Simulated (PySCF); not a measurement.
# Geometry relaxation, with input and output: C₂H₇AlO

C₂H₇AlO, SMILES [CH3][Al]([CH3])[OH], computed with PBE0-D3(BJ)/def2-SVPD geometry optimisation, gas phase (PySCF 2.14.0).

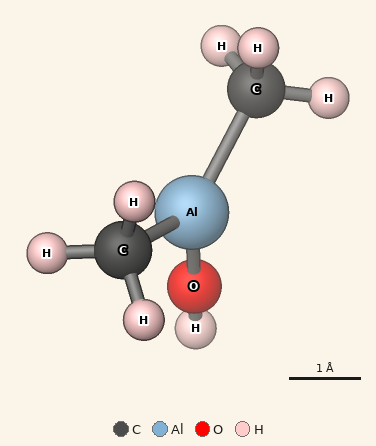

Figure 1. The starting structure (ball-and-stick view, seen at a tilt). Sticks mark near contacts. Bond lengths as drawn: Al–C 2.00 Å, Al–O 1.65 Å, C–H 1.09 Å and H–O 0.95 Å.

## Input
```
{"job": {"xc": "PBE0", "basis": "def2-SVPD", "d3": "d3bj", "grid": 2, "kind": "geom"}, "charge": 0, "multiplicity": 1}
C      0.198378    -1.825303    -0.187644
Al    -0.384479     0.065897     0.097117
C      0.829350     1.639835    -0.112775
O     -1.943307     0.347205     0.550361
H      1.191901    -1.897691    -0.632820
H     -0.492779    -2.366963    -0.838881
H      0.230178    -2.380665     0.753492
H      1.803116     1.375074    -0.526849
H      0.391003     2.399211    -0.765562
H      1.012565     2.130991     0.846452
H     -2.835925     0.512410     0.817109
```

The first line tells a small driver script what to run in PySCF; the rest is the geometry in Å.

Hardware: 1 CPU thread, shared host.

Launch command:
```bash
OMP_NUM_THREADS=1 python <driver script> task.json out
```

## Log
```
step   0  E = -397.67096609  max force = 0.033449
step   1  E = -397.67268636  max force = 0.003165
step   2  E = -397.67304953  max force = 0.002767
step   3  E = -397.67337898  max force = 0.001440
step   4  E = -397.67339043  max force = 0.000647
step   5  E = -397.67339816  max force = 0.000645
step   6  E = -397.67341060  max force = 0.001090
step   7  E = -397.66735879  max force = 0.037785
step   8  E = -397.67358308  max force = 0.019748
step   9  E = -397.67371179  max force = 0.008633
step  10  E = -397.67427052  max force = 0.013381
step  11  E = -397.67582904  max force = 0.005853
step  12  E = -397.67702612  max force = 0.009969
step  13  E = -397.67780683  max force = 0.010796
step  14  E = -397.67833349  max force = 0.006394
step  15  E = -397.67859205  max force = 0.002164
step  16  E = -397.67863203  max force = 0.000671
step  17  E = -397.67864127  max force = 0.000498
step  18  E = -397.67864795  max force = 0.000291
optimisation converged
```

## Trajectory as extended XYZ (Å, eV, eV/Å), 19 frames, from step=0 to step=18
```
11
Properties=species:S:1:pos:R:3:forces:R:3 step=0 energy=-10821.17817
C     0.1984   -1.8253   -0.1876   -0.2405   0.7944   0.0789
Al   -0.3845    0.0659    0.0971    1.7200  -0.3045  -0.4635
C     0.8294    1.6398   -0.1128   -0.4984  -0.6688   0.0561
O    -1.9433    0.3472    0.5504   -1.1690   0.2048   0.3313
H     1.1919   -1.8977   -0.6328    0.3154   0.0318  -0.1394
H    -0.4928   -2.3670   -0.8389   -0.2269  -0.1089  -0.1707
H     0.2302   -2.3807    0.7535   -0.0235  -0.1151   0.3085
H     1.8031    1.3751   -0.5269    0.2968  -0.1384  -0.1359
H     0.3910    2.3992   -0.7656   -0.1694   0.1891  -0.1792
H     1.0126    2.1310    0.8465    0.0082   0.1137   0.3122
H    -2.8359    0.5124    0.8171   -0.0127   0.0018   0.0016
11
Properties=species:S:1:pos:R:3:forces:R:3 step=1 energy=-10821.22498
C     0.0039   -1.6168   -0.8030    0.1191  -0.1029   0.1190
Al   -0.3497    0.0810    0.0913   -0.1393  -0.0435   0.0165
C     1.0151    1.4119    0.5023    0.0535   0.1255  -0.1627
O    -1.9474    0.3918    0.5517    0.1371  -0.0061  -0.0391
H     0.9930   -1.6666   -1.2859   -0.0230   0.0317   0.0129
H    -0.7511   -1.9430   -1.5343   -0.0434   0.0975   0.0364
H     0.0091   -2.3839   -0.0049    0.0097  -0.0385  -0.0806
H     2.0107    1.1292    0.1229   -0.0395  -0.0091   0.0261
H     0.7263    2.3428   -0.0205    0.0658   0.0044   0.0565
H     1.1258    1.6815    1.5646   -0.0920  -0.0821  -0.0070
H    -2.8372    0.5728    0.8156   -0.0480   0.0232   0.0219
11
Properties=species:S:1:pos:R:3:forces:R:3 step=2 energy=-10821.23486
C     0.0102   -1.6198   -0.7940    0.0674  -0.0910   0.1232
Al   -0.3540    0.0793    0.0910   -0.0523  -0.0203   0.0062
C     1.0123    1.4118    0.4913    0.0030   0.1010  -0.1423
O    -1.9482    0.3962    0.5518    0.0269   0.0005  -0.0144
H     0.9949   -1.6591   -1.2848   -0.0103   0.0282  -0.0090
H    -0.7535   -1.9287   -1.5226   -0.0376   0.0513  -0.0054
H     0.0202   -2.4006   -0.0107    0.0045  -0.0250  -0.0565
H     2.0094    1.1215    0.1251   -0.0049  -0.0143   0.0215
H     0.7399    2.3507   -0.0235    0.0436   0.0068   0.0370
H     1.1045    1.6661    1.5579   -0.0477  -0.0480   0.0348
H    -2.8370    0.5833    0.8184    0.0074   0.0108   0.0049
11
Properties=species:S:1:pos:R:3:forces:R:3 step=3 energy=-10821.24382
C     0.0163   -1.6384   -0.7756   -0.0194  -0.0074   0.0660
Al   -0.3504    0.0740    0.0868    0.0686   0.0173  -0.0087
C     1.0073    1.4243    0.4716   -0.0396  -0.0063  -0.0440
O    -1.9391    0.4038    0.5470   -0.0741  -0.0102   0.0005
H     0.9876   -1.6598   -1.2918    0.0072   0.0044  -0.0271
H    -0.7694   -1.9081   -1.4981    0.0039  -0.0036  -0.0235
H     0.0353   -2.4473   -0.0248   -0.0017   0.0042  -0.0049
H     2.0130    1.1234    0.1425    0.0280  -0.0026   0.0150
H     0.7669    2.3785   -0.0259   -0.0027  -0.0017   0.0013
H     1.0546    1.6456    1.5497    0.0132  -0.0030   0.0233
H    -2.8235    0.6047    0.8186    0.0167   0.0087   0.0020
11
Properties=species:S:1:pos:R:3:forces:R:3 step=4 energy=-10821.24414
C     0.0160   -1.6398   -0.7726   -0.0135  -0.0030   0.0229
Al   -0.3498    0.0743    0.0860    0.0325   0.0166   0.0010
C     1.0074    1.4244    0.4696   -0.0097  -0.0082  -0.0132
O    -1.9401    0.4046    0.5447   -0.0333  -0.0207  -0.0130
H     0.9859   -1.6597   -1.2928   -0.0002   0.0014  -0.0085
H    -0.7698   -1.9076   -1.4963    0.0046  -0.0043  -0.0086
H     0.0358   -2.4501   -0.0238    0.0002   0.0016  -0.0013
H     2.0154    1.1231    0.1462    0.0064   0.0017   0.0082
H     0.7693    2.3794   -0.0273   -0.0010   0.0000   0.0006
H     1.0518    1.6437    1.5489    0.0066   0.0010   0.0057
H    -2.8234    0.6082    0.8173    0.0073   0.0138   0.0062
11
Properties=species:S:1:pos:R:3:forces:R:3 step=5 energy=-10821.24435
C     0.0145   -1.6421   -0.7695   -0.0031   0.0025  -0.0163
Al   -0.3484    0.0747    0.0846   -0.0090   0.0150   0.0120
C     1.0082    1.4245    0.4685    0.0136  -0.0065   0.0131
O    -1.9410    0.4055    0.5396    0.0017  -0.0331  -0.0265
H     0.9830   -1.6618   -1.2930   -0.0014  -0.0020   0.0079
H    -0.7706   -1.9093   -1.4945    0.0005  -0.0014   0.0068
H     0.0349   -2.4528   -0.0216    0.0019  -0.0009   0.0027
H     2.0185    1.1236    0.1515   -0.0066   0.0021  -0.0026
H     0.7721    2.3797   -0.0285    0.0007   0.0008  -0.0011
H     1.0498    1.6434    1.5485   -0.0030   0.0025  -0.0059
H    -2.8222    0.6151    0.8141    0.0047   0.0208   0.0099
11
Properties=species:S:1:pos:R:3:forces:R:3 step=6 energy=-10821.24469
C     0.0124   -1.6454   -0.7651    0.0098   0.0074  -0.0560
Al   -0.3474    0.0750    0.0824   -0.0474   0.0153   0.0234
C     1.0094    1.4235    0.4677    0.0354  -0.0012   0.0397
O    -1.9432    0.4070    0.5299    0.0324  -0.0549  -0.0433
H     0.9798   -1.6653   -1.2916   -0.0031  -0.0049   0.0241
H    -0.7718   -1.9130   -1.4915   -0.0045   0.0015   0.0221
H     0.0335   -2.4557   -0.0173    0.0024  -0.0031   0.0072
H     2.0225    1.1225    0.1587   -0.0191   0.0010  -0.0136
H     0.7765    2.3788   -0.0304    0.0023   0.0013  -0.0029
H     1.0468    1.6429    1.5483   -0.0121   0.0034  -0.0171
H    -2.8196    0.6302    0.8087    0.0039   0.0342   0.0164
11
Properties=species:S:1:pos:R:3:forces:R:3 step=7 energy=-10821.08001
C    -0.1474   -1.7718   -0.5337    0.5853   0.1443  -1.9430
Al   -0.3073    0.0895   -0.0112   -0.8402  -0.7620  -0.1375
C     1.0566    1.3713    0.4413    0.6074   0.4178   1.4328
O    -2.0171    0.4622    0.0181    0.8687  -0.3802  -0.1173
H     0.7470   -1.8402   -1.2071    0.1493  -0.1766   0.7934
H    -0.8893   -2.0433   -1.3203   -0.3704   0.1793   0.7151
H    -0.1189   -2.5678    0.2079    0.1032  -0.1792   0.2358
H     2.1294    1.0937    0.5428   -0.3972  -0.1872  -0.6549
H     0.9788    2.3179   -0.1113    0.0642   0.0520  -0.0580
H     0.8703    1.6414    1.5193   -0.2936   0.0673  -0.5488
H    -2.3035    1.2477    0.4541   -0.4768   0.8245   0.2823
11
Properties=species:S:1:pos:R:3:forces:R:3 step=8 energy=-10821.24938
C    -0.0533   -1.7203   -0.6522    0.2952   0.1082  -1.0155
Al   -0.3251    0.0809    0.0313   -0.6031  -0.1134   0.1048
C     1.0358    1.3954    0.4524    0.4491   0.1617   0.7157
O    -1.9905    0.4380    0.2738    0.4274  -0.4764  -0.2358
H     0.8831   -1.7578   -1.2499    0.0119  -0.0768   0.4109
H    -0.8148   -1.9946   -1.4093   -0.1545   0.0769   0.3743
H    -0.0229   -2.5211    0.0949    0.0337  -0.0683   0.1217
H     2.0970    1.0982    0.3471   -0.2596  -0.0546  -0.3129
H     0.8821    2.3493   -0.0746    0.0374   0.0204  -0.0379
H     0.9617    1.6363    1.5387   -0.1900   0.0296  -0.2893
H    -2.6545    0.9962    0.6477   -0.0474   0.3927   0.1641
11
Properties=species:S:1:pos:R:3:forces:R:3 step=9 energy=-10821.25288
C    -0.0130   -1.6808   -0.7185    0.1379   0.0420  -0.4439
Al   -0.3379    0.0770    0.0583   -0.4054   0.0258   0.1123
C     1.0222    1.4089    0.4628    0.2267   0.0672   0.3135
O    -1.9700    0.4229    0.4144    0.2665  -0.2950  -0.1739
H     0.9435   -1.7087   -1.2728   -0.0185  -0.0265   0.1822
H    -0.7872   -1.9560   -1.4566   -0.0579   0.0362   0.1705
H     0.0143   -2.4842    0.0325    0.0066  -0.0225   0.0518
H     2.0601    1.1071    0.2406   -0.1315  -0.0168  -0.1315
H     0.8243    2.3640   -0.0498    0.0196   0.0039  -0.0198
H     1.0111    1.6392    1.5469   -0.0968   0.0077  -0.1327
H    -2.7687    0.8112    0.7419    0.0527   0.1780   0.0714
11
Properties=species:S:1:pos:R:3:forces:R:3 step=10 energy=-10821.26808
C    -0.0347   -1.7050   -0.6862    0.2239   0.0463  -0.6881
Al   -0.3325    0.0767    0.0410   -0.5958   0.0100   0.1250
C     1.0292    1.3970    0.4628    0.3238   0.1253   0.5037
O    -1.9905    0.4323    0.3254    0.3574  -0.4052  -0.1992
H     0.9142   -1.7427   -1.2586   -0.0260  -0.0366   0.2815
H    -0.8038   -1.9876   -1.4295   -0.0921   0.0653   0.2635
H    -0.0031   -2.5017    0.0695    0.0112  -0.0329   0.0793
H     2.0803    1.0953    0.3036   -0.1940  -0.0343  -0.2151
H     0.8568    2.3504   -0.0614    0.0331   0.0028  -0.0295
H     0.9812    1.6377    1.5469   -0.1408   0.0084  -0.2102
H    -2.6985    0.9485    0.6864    0.0994   0.2509   0.0889
11
Properties=species:S:1:pos:R:3:forces:R:3 step=11 energy=-10821.31049
C    -0.0232   -1.7006   -0.7023    0.1103   0.0173  -0.2688
Al   -0.3503    0.0686    0.0431   -0.0815   0.0423   0.0417
C     1.0175    1.3885    0.4722    0.0747   0.0842   0.2161
O    -1.9933    0.4269    0.3249   -0.1171  -0.3010  -0.0918
H     0.9368   -1.7389   -1.2456   -0.0034  -0.0151   0.0850
H    -0.8045   -1.9849   -1.4259   -0.0520   0.0069   0.0811
H     0.0079   -2.4926    0.0618   -0.0159   0.0067   0.0524
H     2.0537    1.0722    0.2783   -0.0369  -0.0413  -0.0938
H     0.8491    2.3419   -0.0541    0.0043  -0.0047  -0.0327
H     0.9663    1.6304    1.5496   -0.0303   0.0162  -0.0391
H    -2.6613    0.9890    0.6978    0.1477   0.1886   0.0499
11
Properties=species:S:1:pos:R:3:forces:R:3 step=12 energy=-10821.34307
C    -0.0097   -1.6987   -0.7288   -0.0563   0.0078   0.1589
Al   -0.3701    0.0543    0.0429    0.4352   0.0899  -0.0391
C     0.9971    1.3817    0.4907   -0.1388  -0.0008  -0.0744
O    -2.0053    0.4081    0.3234   -0.5127  -0.2113  -0.0067
H     0.9615   -1.7419   -1.2412    0.0111  -0.0028  -0.0956
H    -0.8063   -1.9898   -1.4287    0.0200  -0.0334  -0.0822
H     0.0148   -2.4774    0.0532   -0.0193   0.0309   0.0067
H     2.0162    1.0483    0.2520    0.0708  -0.0166   0.0506
H     0.8276    2.3313   -0.0439   -0.0178  -0.0142  -0.0134
H     0.9504    1.6274    1.5629    0.0778   0.0058   0.0631
H    -2.5776    1.0573    0.7172    0.1298   0.1447   0.0321
11
Properties=species:S:1:pos:R:3:forces:R:3 step=13 energy=-10821.36431
C    -0.0047   -1.6988   -0.7494   -0.1331   0.0068   0.3433
Al   -0.3816    0.0433    0.0396    0.5552   0.0945  -0.0682
C     0.9779    1.3787    0.5067   -0.2181  -0.0568  -0.2158
O    -2.0244    0.3844    0.3223   -0.5310  -0.1179   0.0346
H     0.9710   -1.7492   -1.2487    0.0163  -0.0007  -0.1566
H    -0.8082   -1.9983   -1.4363    0.0512  -0.0420  -0.1425
H     0.0140   -2.4641    0.0480   -0.0060   0.0257  -0.0278
H     1.9885    1.0384    0.2437    0.1071   0.0033   0.1101
H     0.8034    2.3235   -0.0356   -0.0181  -0.0076   0.0071
H     0.9409    1.6276    1.5766    0.1063  -0.0005   0.0965
H    -2.4781    1.1149    0.7331    0.0703   0.0952   0.0192
11
Properties=species:S:1:pos:R:3:forces:R:3 step=14 energy=-10821.37864
C    -0.0092   -1.7014   -0.7634   -0.1052  -0.0017   0.3071
Al   -0.3861    0.0361    0.0339    0.3288   0.0186  -0.0705
C     0.9592    1.3794    0.5190   -0.1692  -0.0685  -0.2099
O    -2.0482    0.3601    0.3236   -0.1991   0.0217   0.0555
H     0.9644   -1.7605   -1.2672    0.0053   0.0014  -0.1191
H    -0.8128   -2.0090   -1.4475    0.0474  -0.0193  -0.1093
H     0.0079   -2.4567    0.0438    0.0090   0.0038  -0.0457
H     1.9710    1.0414    0.2526    0.0731   0.0190   0.0953
H     0.7787    2.3206   -0.0278   -0.0007   0.0040   0.0221
H     0.9339    1.6301    1.5892    0.0662  -0.0062   0.0674
H    -2.3602    1.1606    0.7436   -0.0556   0.0271   0.0071
11
Properties=species:S:1:pos:R:3:forces:R:3 step=15 energy=-10821.38568
C    -0.0139   -1.7050   -0.7558   -0.0371  -0.0080   0.1113
Al   -0.3765    0.0391    0.0321    0.0530   0.0375  -0.0098
C     0.9645    1.3818    0.5125   -0.0380  -0.0336  -0.0760
O    -2.0453    0.3641    0.3261   -0.0459  -0.0077   0.0256
H     0.9536   -1.7632   -1.2757   -0.0054   0.0076  -0.0338
H    -0.8117   -2.0102   -1.4497    0.0159   0.0015  -0.0307
H     0.0078   -2.4666    0.0438    0.0069  -0.0050  -0.0267
H     1.9855    1.0519    0.2668    0.0192   0.0163   0.0306
H     0.7852    2.3252   -0.0303    0.0075   0.0035   0.0125
H     0.9381    1.6305    1.5854    0.0085  -0.0064   0.0149
H    -2.3887    1.1530    0.7446    0.0154  -0.0057  -0.0181
11
Properties=species:S:1:pos:R:3:forces:R:3 step=16 energy=-10821.38677
C    -0.0186   -1.7071   -0.7524   -0.0008  -0.0117   0.0158
Al   -0.3733    0.0396    0.0316   -0.0345   0.0110   0.0013
C     0.9654    1.3821    0.5100    0.0177  -0.0067  -0.0159
O    -2.0448    0.3629    0.3284    0.0261  -0.0142   0.0110
H     0.9443   -1.7629   -1.2826    0.0005   0.0067   0.0016
H    -0.8147   -2.0093   -1.4503   -0.0052   0.0086   0.0030
H     0.0076   -2.4740    0.0407    0.0052  -0.0082  -0.0131
H     1.9912    1.0579    0.2756   -0.0037   0.0067   0.0001
H     0.7877    2.3272   -0.0300    0.0071   0.0042   0.0062
H     0.9360    1.6289    1.5840   -0.0148  -0.0038   0.0001
H    -2.3819    1.1554    0.7449    0.0023   0.0074  -0.0100
11
Properties=species:S:1:pos:R:3:forces:R:3 step=17 energy=-10821.38702
C    -0.0209   -1.7080   -0.7510    0.0066  -0.0085  -0.0051
Al   -0.3728    0.0394    0.0325   -0.0256   0.0003  -0.0013
C     0.9669    1.3814    0.5085    0.0183   0.0042  -0.0010
O    -2.0434    0.3638    0.3306    0.0184  -0.0119   0.0112
H     0.9401   -1.7607   -1.2855    0.0006   0.0047   0.0053
H    -0.8183   -2.0069   -1.4489   -0.0078   0.0063   0.0066
H     0.0088   -2.4792    0.0375    0.0026  -0.0049  -0.0055
H     1.9939    1.0587    0.2780   -0.0051   0.0001  -0.0038
H     0.7911    2.3279   -0.0295    0.0033   0.0020   0.0025
H     0.9337    1.6266    1.5830   -0.0118  -0.0025  -0.0011
H    -2.3804    1.1576    0.7446    0.0004   0.0102  -0.0078
11
Properties=species:S:1:pos:R:3:forces:R:3 step=18 energy=-10821.38720
C    -0.0241   -1.7091   -0.7507    0.0070  -0.0018  -0.0131
Al   -0.3726    0.0386    0.0343   -0.0023  -0.0089  -0.0069
C     0.9690    1.3797    0.5075    0.0055   0.0105   0.0085
O    -2.0415    0.3658    0.3352    0.0022  -0.0002   0.0149
H     0.9340   -1.7573   -1.2910   -0.0012   0.0011   0.0023
H    -0.8254   -2.0033   -1.4463   -0.0043   0.0015   0.0048
H     0.0108   -2.4857    0.0319   -0.0002   0.0008   0.0020
H     1.9967    1.0574    0.2803   -0.0021  -0.0048  -0.0024
H     0.7957    2.3279   -0.0282   -0.0008  -0.0021  -0.0013
H     0.9307    1.6229    1.5825   -0.0016  -0.0011  -0.0017
H    -2.3745    1.1639    0.7443   -0.0021   0.0049  -0.0073
```

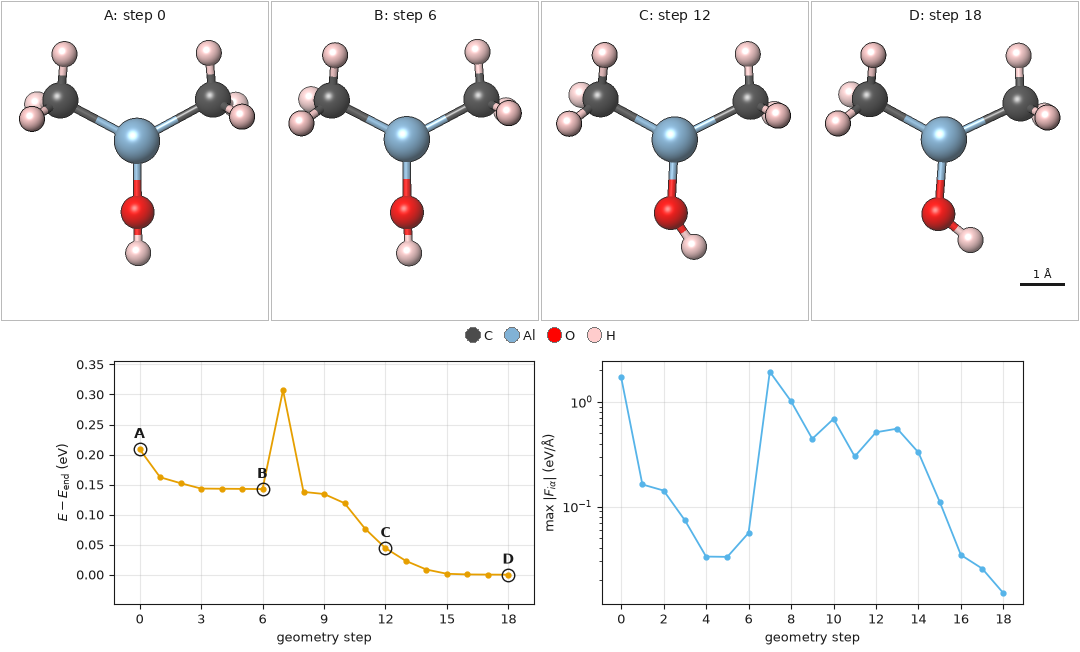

Figure 2. Frames of the relaxation (ball-and-stick view, seen on its broad side) above the curves, on which the letters mark them (steps are counted from 0).

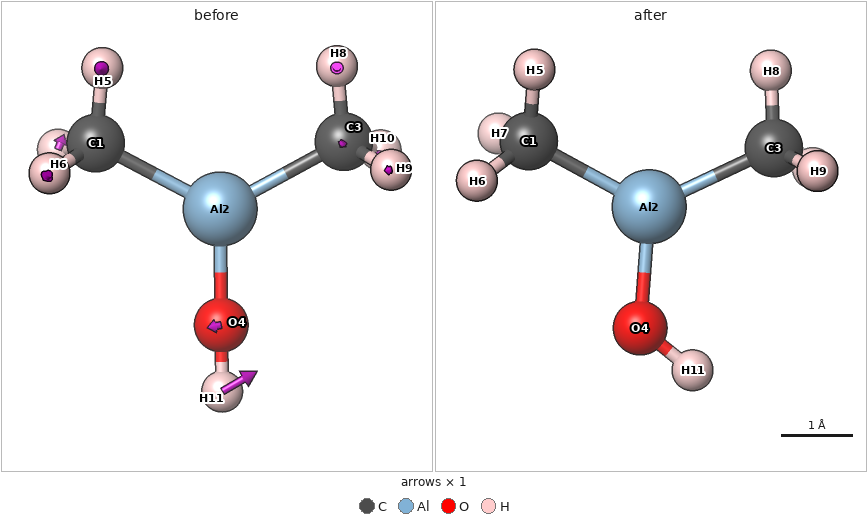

Figure 3. Before (left) and after (right) the relaxation, at one scale (ball-and-stick view, seen on its broad side). The pink arrows give the displacements, at true length. After 18 geometry steps the energy has fallen by 0.209 eV. The largest force component goes from 1.7 to 0.015 eV/Å. H11 moves most after the best rigid fit: 0.60 Å. By element the largest moves are H 0.60 Å, O 0.22 Å, C 0.11 Å, Al 0.08 Å. Among the contacts that change: Al2–O4 1.648 → 1.727 Å, C1–Al2 1.999 → 1.947 Å, Al2–C3 1.999 → 1.955 Å, O4–H11 0.946 → 0.957 Å. Among the angles that change: Al2–O4–H11 179.5° → 124.7°, C1–Al2–O4 118.5° → 114.4°, C1–Al2–C3 123.6° → 126.2°. (Atoms are counted from 1 in the order of the input.)

## Key numbers

- outcome: converged
- total energy: −397.678648 hartree
- dipole moment: 1.37 D
- point group: C1
- wall time: 2.4 min
- peak memory: 0.58 GiB

Hardware: one thread of Arm Neoverse V1. The machine was shared with other jobs.
